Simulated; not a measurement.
**6-layer 1T-ZrSSe (AA) in a perpendicular field**

Aim: how the 6-layer 1T-ZrSSe (AA) screens a field along its normal, and what the field does to its bands. A positive field points along +c.

Method: plane-wave DFT, PBE-D3(BJ), built-in PAW.

### 1. Set-up

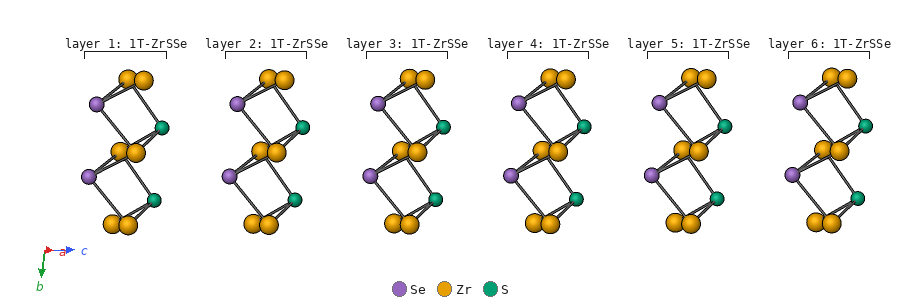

Start, viewed from the side, with the c axis across the page; selenium purple, zirconium orange, sulfur teal. 1×2×1 cells are drawn. Some periodic images of atoms are drawn too.

The cell holds 18 atoms: 6 Se, 6 Zr and 6 S. Cell: a = 3.740 Å, b = 3.740 Å, c = 101.164 Å, α = 90.0°, β = 90.0°, γ = 120.0°. Regions: layer 1: 1T-ZrSSe, 3 atoms (1 Se, 1 Zr and 1 S); layer 2: 1T-ZrSSe, 3 atoms (1 Se, 1 Zr and 1 S); layer 3: 1T-ZrSSe, 3 atoms (1 Se, 1 Zr and 1 S); layer 4: 1T-ZrSSe, 3 atoms (1 Se, 1 Zr and 1 S); layer 5: 1T-ZrSSe, 3 atoms (1 Se, 1 Zr and 1 S); layer 6: 1T-ZrSSe, 3 atoms (1 Se, 1 Zr and 1 S). Vacuum lies along c.

### 2. Relaxation

The starting cell is a guess, so the in-plane lattice and the atoms are relaxed first, with the slab cut off from its images along the normal.

input.yaml reads:

```yaml
crystal:
  lattice:
    - [3.74, 0.0, 0.0]
    - [-1.87, 3.2389350102, 0.0]
    - [0.0, 0.0, 101.1635466834]
  atoms:
    - { symbol: Se, position: [0.6666666667, 0.3333333333, 0.326698708] }
    - { symbol: Zr, position: [0.0, 0.0, 0.3442413979] }
    - { symbol: S, position: [0.3333333333, 0.6666666667, 0.359341472] }
    - { symbol: Se, position: [0.6666666667, 0.3333333333, 0.389490672] }
    - { symbol: Zr, position: [0.0, 0.0, 0.4070333618] }
    - { symbol: S, position: [0.3333333333, 0.6666666667, 0.422133436] }
    - { symbol: Se, position: [0.6666666667, 0.3333333333, 0.452282636] }
    - { symbol: Zr, position: [0.0, 0.0, 0.4698253259] }
    - { symbol: S, position: [0.3333333333, 0.6666666667, 0.4849254] }
    - { symbol: Se, position: [0.6666666667, 0.3333333333, 0.5150746] }
    - { symbol: Zr, position: [0.0, 0.0, 0.5326172898] }
    - { symbol: S, position: [0.3333333333, 0.6666666667, 0.547717364] }
    - { symbol: Se, position: [0.6666666667, 0.3333333333, 0.577866564] }
    - { symbol: Zr, position: [0.0, 0.0, 0.5954092538] }
    - { symbol: S, position: [0.3333333333, 0.6666666667, 0.610509328] }
    - { symbol: Se, position: [0.6666666667, 0.3333333333, 0.640658528] }
    - { symbol: Zr, position: [0.0, 0.0, 0.6582012178] }
    - { symbol: S, position: [0.3333333333, 0.6666666667, 0.673301292] }
  periodic: [true, true, false]
kpoints:
  mp_grid: { grid: [12, 12, 1] }
hamiltonian:
  xc: pbe
  dispersion: d3bj
scf:
  occupations: { method: fermi_dirac, width: 0.05 }
  convergence: { dr2_threshold: 1.0e-09 }
relax:
  f_tol: 0.004
  max_steps: 90
  cell: {}
output:
  write_potential: true
  write_density: true
  volumetric_format: npy
```

Started as:

```console
dft run input.yaml --threads 4 --pin off --max-ram 16384MiB --backend cpu --events-out ev --progress --plain --runs-dir out
```

Numbers of over 12 decimals in the logs are rounded to 6 here.

What it wrote:

```text
Warning: relax.cell: scf.convergence.dr2_threshold = 1e-9 eV is looser than the 8.86383710257e-11 eV advised for a relaxation that steers and ends on the stress (1e-10 eV for each atom of the cell: 18, times the square of relax.cell.stress_2d_tol = 0.05 N/m over 45.1 Å (the atoms' height at the walk's start and 5 Å past either face), 1.110e-2 GPa, over a crystal's default 0.05). What an SCF threshold leaves in a stress goes as its square root, and in the free energy as the threshold itself, and one threshold admits the most on a small cell: [figures from the program's tests cut] Set scf.convergence.dr2_threshold to 8.86383710257e-11 eV or tighter. [rest of the remark cut]
Engine: dft, aarch64-unknown-linux-gnu
Pseudopotentials: kind: paw
Pseudopotential: Se, paw, valence charge 16, recommended cutoff 420 eV (normal), Se.paw
Pseudopotential: Zr, paw, valence charge 12, recommended cutoff 420 eV (normal), Zr.paw
Pseudopotential: S, paw, valence charge 6, recommended cutoff 420 eV (normal), S.paw
Functional definition: PBE
  parameter kappa = 0.804
  parameter beta = 0.066725
  exchange = pbe_x(kappa = kappa, mu = beta*pi^2/3)
  correlation = pbe_c(beta = beta)
Crystal: 18 atoms, lattice volume = 1225.456 Å³
Basis set: ecut = 420 eV, 24087 PW (Γ), exchange–correlation on 50×50×1440 points (8 copies of the dense FFT grid, shifted against one another)
Bands: 123, of which v1, the nominal top of the filled ones, is band 102 counted from 1 (101 counted from 0)
Symmetry: 6 space group operations
Space group: P3m1 (ITA 156), of the structure as read, at distance tolerance 1.1e-4 Å
k-points: 19 of 144 (time reversal used)
Non-local potential: Se, projectors of the file, l = 0: 2, l = 1: 2, l = 2: 3, l = 3: 1
Non-local potential: Zr, projectors of the file, l = 0: 3, l = 1: 2, l = 2: 2, l = 3: 2
Non-local potential: S, projectors of the file, l = 0: 2, l = 1: 2, l = 2: 2
PAW form: soft (Blöchl's): semilocal exchange-correlation on the pseudo side does not see the compensation charge
PAW one-centre angular grid: Se, 590 points (default); XC on 64 Gauss nodes
PAW one-centre angular grid: Zr, 590 points (default); XC on 64 Gauss nodes
PAW one-centre angular grid: S, 110 points (default); XC on 64 Gauss nodes
Initial density: superposition of atomic densities (neutral atoms: chi_scale 0, normalization atom), corrected by the library's trained network
Initial wavefunctions: pseudopotential atomic-orbital guess
Functional: x = pbe(κ = 0.804, μ = 0.219515), c = pbe(β = 0.066725)
SCF iter   1: F=—  HF=-63360.917325 eV  |F-HF|=—  |Δ(HF+E_count)|=         —  Δρ=9.88e-4  dr2=9.61e-2  ethr=1.77e-3  ⟨swp⟩=9.1  Hψ=11018  notcnv=0  defer=26
preconditioner: auto → LDOS  [insulator: Δε(μ)=0.146 eV  Ē_g=6.989 eV  σ=0.050 eV  W_gap=0.61  n_scr=178 (ndim 8)  ℏωp=10.4 eV  f_vac=0.621  D(μ)=0.49/eV (n_scr^D=8)  ε∞_Penn≈3.2  β→1.0]
SCF iter   2: F=—  HF=-63361.002621 eV  |F-HF|=—  |Δ(HF+E_count)|=   8.53e-2  Δρ=2.80e-3  dr2=1.10e0  ethr=4.71e-5  ⟨swp⟩=3.9  Hψ=6182  notcnv=0  defer=123
SCF iter   3: F=—  HF=-63360.918614 eV  |F-HF|=—  |Δ(HF+E_count)|=   8.40e-2  Δρ=1.03e-3  dr2=9.28e-2  ethr=4.71e-5  ⟨swp⟩=3.3  Hψ=4539  notcnv=0  defer=123
SCF iter   4: F=—  HF=-63360.907436 eV  |F-HF|=—  |Δ(HF+E_count)|=   1.12e-2  Δρ=1.94e-4  dr2=2.48e-3  ethr=4.55e-5  ⟨swp⟩=2.0  Hψ=3199  notcnv=0  defer=100
SCF iter   5: F=—  HF=-63360.908077 eV  |F-HF|=—  |Δ(HF+E_count)|=   6.41e-4  Δρ=1.54e-4  dr2=1.92e-3  ethr=1.22e-6  ⟨swp⟩=2.8  Hψ=4094  notcnv=0  defer=100
SCF iter   6: F=—  HF=-63360.907917 eV  |F-HF|=—  |Δ(HF+E_count)|=   1.60e-4  Δρ=5.98e-5  dr2=1.02e-4  ethr=9.39e-7  ⟨swp⟩=2.8  Hψ=3302  notcnv=0  defer=100
SCF iter   7: F=—  HF=-63360.907924 eV  |F-HF|=—  |Δ(HF+E_count)|=   6.81e-6  Δρ=3.55e-5  dr2=4.30e-5  ethr=5.01e-8  ⟨swp⟩=3.0  Hψ=3708  notcnv=0  defer=100
SCF iter   8: F=—  HF=-63360.907889 eV  |F-HF|=—  |Δ(HF+E_count)|=   3.46e-5  Δρ=2.35e-5  dr2=3.92e-5  ethr=2.11e-8  ⟨swp⟩=3.0  Hψ=3688  notcnv=0  defer=100
SCF iter   9: F=—  HF=-63360.907885 eV  |F-HF|=—  |Δ(HF+E_count)|=   3.73e-6  Δρ=1.10e-5  dr2=6.54e-6  ethr=1.92e-8  ⟨swp⟩=2.5  Hψ=3224  notcnv=0  defer=100
SCF iter  10: F=—  HF=-63360.908248 eV  |F-HF|=—  |Δ(HF+E_count)|=   3.63e-4  Δρ=4.51e-6  dr2=1.01e-6  ethr=3.20e-9  ⟨swp⟩=2.9  Hψ=3749  notcnv=0  defer=99
SCF iter  11: F=—  HF=-63360.908248 eV  |F-HF|=—  |Δ(HF+E_count)|=   2.95e-8  Δρ=2.30e-6  dr2=2.59e-7  ethr=4.93e-10  ⟨swp⟩=3.7  Hψ=4731  notcnv=0  defer=99
SCF iter  12: F=—  HF=-63360.908248 eV  |F-HF|=—  |Δ(HF+E_count)|=   5.28e-8  Δρ=1.13e-6  dr2=8.34e-8  ethr=1.27e-10  ⟨swp⟩=2.6  Hψ=3356  notcnv=0  defer=99
SCF iter  13: F=—  HF=-63360.908248 eV  |F-HF|=—  |Δ(HF+E_count)|=   2.38e-9  Δρ=5.80e-7  dr2=1.81e-8  ethr=4.09e-11  ⟨swp⟩=3.1  Hψ=3502  notcnv=0  defer=99
SCF iter  14: F=—  HF=-63360.908248 eV  |F-HF|=—  |Δ(HF+E_count)|=   1.28e-9  Δρ=3.77e-7  dr2=2.70e-9  ethr=8.89e-12  ⟨swp⟩=2.9  Hψ=3575  notcnv=0  defer=99
SCF iter  15: F=-63360.908248 eV  HF=-63360.908248 eV  |F-HF|=6.53e-9  |Δ(HF+E_count)|=   9.34e-9  Δρ=1.37e-7  dr2=5.47e-10  ethr=1.00e-12  ⟨swp⟩=10.3  Hψ=15502  notcnv=0
SCF 1 converged in 15 iterations: F = -63360.908248 eV  dr2 = 5.47e-10
  greatest PAW one-centre occupation: 1.000 electrons in one spin orbital (limit 2), on the Se atom at site 9 (counted from 0), in its partial waves of l = 2
relax step   1: F+E_penalty+E_count = -63360.90824818 eV  Δ(F+E_penalty+E_count) = +0.000e0 eV  max|allowed force component| = 1.392e0 eV/Å  Δτ_max = 0.0000 Å  P = -23.758 N/m  Ω = 1225.456 Å³  fix = [c, alpha, beta]  reactions: c -0.000 N/m  (15 SCF iters, accepted)
Crystal: 18 atoms, lattice volume = 1187.773 Å³
Basis set: ecut = 420 eV, 23223 PW (Γ), exchange–correlation on 50×50×1440 points (8 copies of the dense FFT grid, shifted against one another)
Initial density: handed on by an earlier stage of this run
Initial wavefunctions: those handed on with the density
iter 1 solved again at ethr=1.02e-3 eV; its pass at ethr=3.10e-3 eV (dr2=2.09e0 eV) is discarded
SCF iter   1: F=—  HF=-63362.272380 eV  |F-HF|=—  |Δ(HF+E_count)|=         —  Δρ=6.54e-3  dr2=2.11e0  ethr=1.02e-3  ⟨swp⟩=2.7  Hψ=13923  notcnv=0
preconditioner: auto → LDOS  [insulator: Δε(μ)=0.480 eV  Ē_g=7.386 eV  σ=0.050 eV  W_gap=0.98  n_scr=166 (ndim 8)  ℏωp=10.6 eV  f_vac=0.626  D(μ)=0.03/eV (n_scr^D=2)  ε∞_Penn≈3.0  β→1.0]
SCF iter   2: F=—  HF=-63364.747515 eV  |F-HF|=—  |Δ(HF+E_count)|=    2.48e0  Δρ=1.60e-2  dr2=1.43e1  ethr=1.02e-3  ⟨swp⟩=7.1  Hψ=6253  notcnv=0  defer=7  recentre
[...]
relax step  11: F+E_penalty+E_count = -63362.34714108 eV  Δ(F+E_penalty+E_count) = -7.632e-4 eV  max|allowed force component| = 1.907e-2 eV/Å  Δτ_max = 0.0410 Å  P = +0.134 N/m  Ω = 1191.075 Å³  energy of the carried Pulay correction = +1.038e-3 eV  fix = [c, alpha, beta]  reactions: c +0.000 N/m  (18 SCF iters, accepted)
relax step  12: F+E_penalty+E_count = -63362.34754342 eV  Δ(F+E_penalty+E_count) = -4.023e-4 eV  max|allowed force component| = 1.217e-3 eV/Å  Δτ_max = 0.0120 Å  P = +0.004 N/m  Ω = 1191.676 Å³  energy of the carried Pulay correction = +1.020e-3 eV  fix = [c, alpha, beta]  reactions: c +0.000 N/m  (16 SCF iters, accepted)
relax step  13: F+E_penalty+E_count = -63362.34755803 eV  Δ(F+E_penalty+E_count) = -1.461e-5 eV  max|allowed force component| = 9.629e-4 eV/Å  Δτ_max = 0.0042 Å  P = +0.007 N/m  Ω = 1191.587 Å³  energy of the carried Pulay correction = +1.023e-3 eV  fix = [c, alpha, beta]  reactions: c +0.000 N/m  (12 SCF iters, accepted)
Initial wavefunctions: pseudopotential atomic-orbital guess (no wavefunctions were taken with the density)
iter 1 solved again at ethr=8.42e-8 eV; its pass at ethr=3.10e-3 eV (dr2=1.72e-4 eV) is discarded
SCF iter   1: F=—  HF=-63362.345953 eV  |F-HF|=—  |Δ(HF+E_count)|=         —  Δρ=1.44e-5  dr2=3.15e-7  ethr=8.42e-8  ⟨swp⟩=6.2  Hψ=22911  notcnv=0
SCF iter   2: F=—  HF=-63362.346412 eV  |F-HF|=—  |Δ(HF+E_count)|=   4.59e-4  Δρ=2.77e-6  dr2=3.33e-7  ethr=1.54e-10  ⟨swp⟩=4.4  Hψ=6307  notcnv=0
SCF iter   3: F=—  HF=-63362.346412 eV  |F-HF|=—  |Δ(HF+E_count)|=   4.38e-8  Δρ=3.29e-6  dr2=5.08e-7  ethr=1.54e-10  ⟨swp⟩=2.8  Hψ=4636  notcnv=0
SCF iter   4: F=—  HF=-63362.346412 eV  |F-HF|=—  |Δ(HF+E_count)|=   7.37e-8  Δρ=8.93e-7  dr2=2.99e-8  ethr=1.54e-10  ⟨swp⟩=2.6  Hψ=3529  notcnv=0
SCF iter   5: F=—  HF=-63362.346412 eV  |F-HF|=—  |Δ(HF+E_count)|=   9.91e-9  Δρ=3.94e-7  dr2=1.22e-8  ethr=1.47e-11  ⟨swp⟩=3.8  Hψ=5268  notcnv=0
SCF iter   6: F=-63362.346412 eV  HF=-63362.346412 eV  |F-HF|=2.31e-9  |Δ(HF+E_count)|=  7.57e-10  Δρ=1.47e-7  dr2=6.99e-10  ethr=1.00e-12  ⟨swp⟩=14.7  Hψ=18794  notcnv=0
SCF 14 converged in 6 iterations: F = -63362.346412 eV  dr2 = 6.99e-10
relax step  14: F+E_penalty+E_count = -63362.34641168 eV  Δ(F+E_penalty+E_count) = +1.146e-3 eV  max|allowed force component| = 8.383e-4 eV/Å  Δτ_max = 0.0000 Å  P = +0.012 N/m  Ω = 1191.587 Å³  fix = [c, alpha, beta]  reactions: c +0.000 N/m  stress off target by 1.23e-2 N/m on what of the cell is left free  SCF on the basis re-selected at this cell (its energy is not comparable with the rows above)  (6 SCF iters)
basis re-selected at this cell: Δ(F+E_penalty+E_count) = +1.146e-3 eV, ΔP = +0.005 N/m vs the last step (what re-selecting the basis moved, of the pressure what is left beyond the Pulay correction that the steps carried, after the strain that the cell walked since its last selection, with what the two solves' SCF thresholds leave and, on support functions, any second-order correction that the steps lacked; it is no m [...]
WARN: The output density's exchange-correlation potential varies sharply where the density is thin. Do not read a vacuum level from v_tot or v_xc, or from such a field of the output density. On a cell that repeats whose density bears no net charge and no dipole along the vacuum's axis use v_es (v_loc + v_h of the components); under efield.dipole_correction with no amplitude use v_es + v_field, which holds any externa [...]
SCF converged after 6 iterations
Free energy (F): -63362.346412 eV
Harris-Foulkes:  -63362.346412 eV  (|F-HF|=2.31e-9)
Internal energy: -63362.345705 eV  (E = F + TS)
E sigma→0 (E₀):  -63362.346058 eV
Entropy (-TS):   -0.000707 eV (-0.039 meV/atom)
Fermi energy:    -5.535350 eV
--- Per-component energies (eV) ---
  E_band       = -6029.385713
  E_kinetic    = 3355.963774
  E_local      = -4365901.980156  (includes V_loc(G=0)·N_el)
  E_nonlocal   = -2937.595384
  E_hartree    = 2180456.545468
  E_xc         = -2186.318764
  E_vxc        = -2269.810743  (∫ρ·V_xc dr)
  E_paw        = -32787.681371  (= ΣΔE_a)
  E_vpaw       = 810.948197  (= ΣTr[D̂ρ^β])
  E_aug_tail   = -0.003353  (compensation charges beyond the density's cutoff)
  E_ewald      = 2156645.239685
  E_disp       = -6.515603  (pairwise vdW)
  E_smearing   = -0.000707  (= −TS)
  E_closure    = -0.000000  (closes the sum)
  Σ components = -63362.346412   (vs F -63362.346412, Δ=0.00e0)
--- Forces (eV/Å), atoms counted from 1 ---
  atom   1  Se    -0.00000000    -0.00000000     0.00059638
  atom   2  Zr    -0.00000000     0.00000000    -0.00028963
  atom   3  S      0.00000000     0.00000000     0.00011081
  atom   4  Se     0.00000000    -0.00000000     0.00052864
  atom   5  Zr    -0.00000000     0.00000000    -0.00046793
  atom   6  S      0.00000000     0.00000000    -0.00082517
  atom   7  Se     0.00000000    -0.00000000     0.00083815
  atom   8  Zr     0.00000000     0.00000000    -0.00025955
  atom   9  S      0.00000000     0.00000000    -0.00055299
  atom  10  Se    -0.00000000    -0.00000000     0.00079459
  atom  11  Zr    -0.00000000     0.00000000    -0.00041284
  atom  12  S      0.00000000     0.00000000     0.00011540
  atom  13  Se     0.00000000    -0.00000000     0.00073800
  atom  14  Zr    -0.00000000     0.00000000    -0.00035030
  atom  15  S     -0.00000000     0.00000000    -0.00065292
  atom  16  Se     0.00000000    -0.00000000     0.00079524
  atom  17  Zr     0.00000000     0.00000000    -0.00036736
  atom  18  S     -0.00000000     0.00000000    -0.00034045
  max |Σ_I F_I| component: 1.92e-6 eV/Å
--- 2D stress c σ (N/m, compression-positive) ---
        0.012298      -0.000000       0.000000
        0.000000       0.012298       0.000000
        0.000000       0.000000       0.000000
  P = ½ c Tr σ = 0.0123 N/m
--- Band table (eV; the first three rows and the last of 19) ---
  k-point 0: bands = [... 98 lower, -5.7637, -5.7637, -5.7383, -5.7383, -4.5742, -4.5742, -4.5647, -4.5647, ... 17 higher]
  k-point 1: bands = [... 98 lower, -6.0387, -5.9934, -5.9666, -5.8829, -4.5108, -4.4983, -4.4825, -4.4685, ... 17 higher]
  k-point 2: bands = [... 98 lower, -6.3755, -6.3465, -6.1812, -6.0277, -4.6007, -4.5923, -4.5904, -4.5822, ... 17 higher]
  k-point 18: bands = [... 98 lower, -7.7993, -7.7263, -7.5960, -7.5103, -3.7830, -3.7721, -3.7586, -3.7456, ... 17 higher]
  the weakly bound empty levels are not read free of the cell's end (no_gap_told)
--- Relaxed structure (13 steps of the walk, 12 accepted, 1 SCFs on fresh bases) ---
  F+E_penalty+E_count = -63362.34641168 eV   max|allowed force component| = 8.383e-4 eV/Å   (the final SCF, on the basis selected at the relaxed cell)
  cell:  # Å, volume = 1191.5867 Å³
    - [3.687954, 0.0, 0]
    - [-1.843977, 3.193862, 0]
    - [0, 0, 101.1635466834]
  atoms:
    - { symbol: Se, position: [0.666667, 0.333333, 0.339290] }
    - { symbol: Zr, position: [3.946411827996259e-17, 0, 0.355622] }
    - { symbol: S, position: [0.333333, 0.666667, 0.369517] }
    - { symbol: Se, position: [0.666667, 0.333333, 0.397645] }
    - { symbol: Zr, position: [2.3881023580568516e-17, 0, 0.413920] }
    - { symbol: S, position: [0.333333, 0.666667, 0.427819] }
    - { symbol: Se, position: [0.666667, 0.333333, 0.455836] }
    - { symbol: Zr, position: [7.916863542822077e-18, 0, 0.472108] }
    - { symbol: S, position: [0.333333, 0.666667, 0.486007] }
    - { symbol: Se, position: [0.666667, 0.333333, 0.514016] }
    - { symbol: Zr, position: [-8.07622971714112e-18, 0, 0.530288] }
    - { symbol: S, position: [0.333333, 0.666667, 0.544187] }
    - { symbol: Se, position: [0.666667, 0.333333, 0.572211] }
    - { symbol: Zr, position: [-2.401214929190113e-17, 0, 0.588485] }
    - { symbol: S, position: [0.333333, 0.666667, 0.602385] }
    - { symbol: Se, position: [0.666667, 0.333333, 0.630496] }
    - { symbol: Zr, position: [-3.958035177367433e-17, 0, 0.646787] }
    - { symbol: S, position: [0.333333, 0.666667, 0.660708] }
```

It took 45 min on 4 threads of Arm Neoverse V1, shared host; peak memory 4.2 GiB.

Step by step:

| step | energy less that of the first step (eV) | largest force component (eV/Å) | volume (Å³) |
| --- | --- | --- | --- |
| 1 | 0.0000 | 1.3923 | 1225.46 |
| 2 | -0.9329 | 0.8639 | 1187.77 |
| 3 | -1.2703 | 0.1105 | 1191.93 |
| 4 | -1.3128 | 0.0636 | 1187.33 |
| 5 | -1.3559 | 0.0542 | 1188.68 |
| 6 | -1.3934 | 0.0251 | 1188.54 |
| 7 | -1.4237 | 0.0293 | 1189.14 |
| 8 | -1.4341 | 0.0358 | 1191.86 |
| 9 | -1.4223 | 0.1208 | 1190.86 |
| 10 | -1.4381 | 0.0519 | 1192.24 |
| 11 | -1.4389 | 0.0191 | 1191.08 |
| 12 | -1.4393 | 0.0012 | 1191.68 |
| 13 | -1.4393 | 0.0010 | 1191.59 |
| 14* | -1.4382 | 0.0008 | 1191.59 |

Relaxation steps marked * repeat the geometry before them on a plane-wave basis chosen anew for their cell, so energy and pressure can jump there. Relaxation step 9 was tried and not accepted.

The run keeps the 6 symmetry operations that it works with, so distortions that break them were not tested.

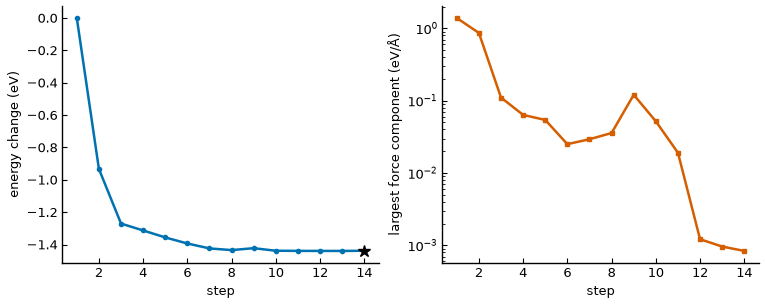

Energy and largest force along the relaxation. Stars mark steps on a basis chosen anew.

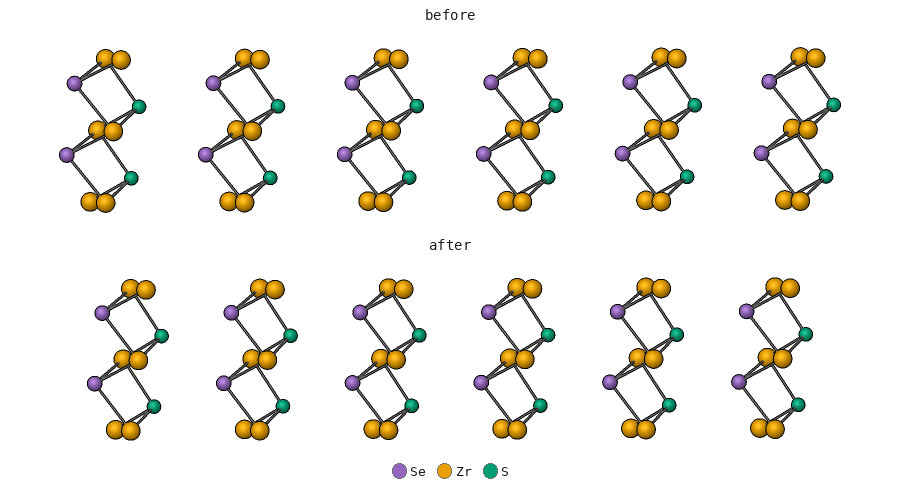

Before and after, at one scale.

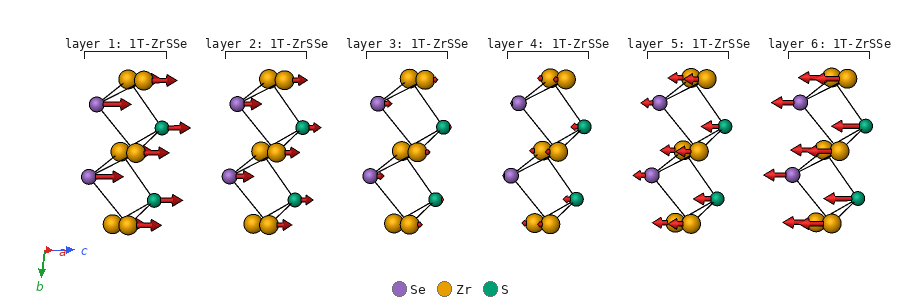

Displacements in the relaxation, scaled, measured against the changing cell; the longest in the cell stands for 1.27 Å. 1×2×1 cells are drawn. Some periodic images of atoms are drawn too.

| cell as run | before | after | change |
| --- | --- | --- | --- |
| a (Å) | 3.740 | 3.688 | -1.4 % |
| b (Å) | 3.740 | 3.688 | -1.4 % |

The atoms that moved most (Å, along periodic axes as changes of fractional coordinates times the final cell, across vacuum about the mean position):

| atom | dx | dy | dz | length |
| --- | --- | --- | --- | --- |
| S18 | 0.000 | 0.000 | -1.274 | 1.274 |
| Se1 | 0.000 | 0.000 | 1.274 | 1.274 |
| Zr17 | 0.000 | 0.000 | -1.155 | 1.155 |
| Zr2 | 0.000 | 0.000 | 1.151 | 1.151 |
| S3 | 0.000 | 0.000 | 1.029 | 1.029 |
| Se16 | 0.000 | 0.000 | -1.028 | 1.028 |
| Se4 | 0.000 | 0.000 | 0.825 | 0.825 |
| S15 | 0.000 | 0.000 | -0.822 | 0.822 |

This step gave:

- energy at zero smearing: -63362.3461 eV

The lattice constant a goes from 3.740 to 3.688 Å.

[end of part 1 of 3]

[Logs are printed without paths, hosts, clocks, repeated set-up lines and the standing remarks that a program may print on its own settings, such as how far it seeks lower states.]

[Hosts, paths, dates, database ids (printed as entryN), source tags and the programs' standing remarks are cut or masked in the printed files.]

[Maps of the electrostatic potential energy from the program leave out the sawtooth potential of an applied field or a dipole correction, so their vacuum need not be flat; planar profiles and work functions include it.]
